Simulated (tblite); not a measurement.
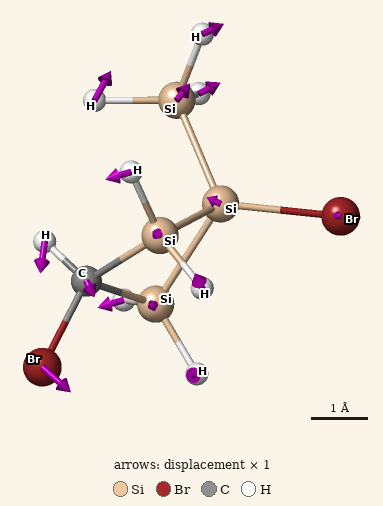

A relaxation of CH8Br2Si4. The starting structure is drawn; purple arrows show the displacements, at their true length. The two geometries are superimposed by the best rigid fit.

A ball-and-stick model, seen from a free direction.

Level of theory: tblite, GFN2-xTB geometry optimisation, gas phase. 

### What happened in the run?

The atom that moves furthest after the best rigid fit is a Br atom (0.73 Å). Largest moves by element: Br 0.73 Å, H 0.68 Å, Si 0.43 Å, C 0.36 Å. Among the contacts that change: Si–Si 2.774 → 3.093 Å, Si–Si 2.251 → 2.376 Å, Br–Si 2.194 → 2.305 Å, Si–Si 2.238 → 2.334 Å. Bond angles that change, for instance: Si–C–Si 92.6° → 105.8°, Si–Si–Si 112.4° → 124.3°, Si–Si–Br 116.8° → 105.1°. The energy falls by 0.731 eV in 95 geometry steps.

Time and hardware: the GFN2-xTB geometry optimisation behind this (15 atoms in its input) took 1.1 s of wall time on one thread of Arm Neoverse V2, with a peak memory of 0.18 GiB. The host was shared with other jobs.
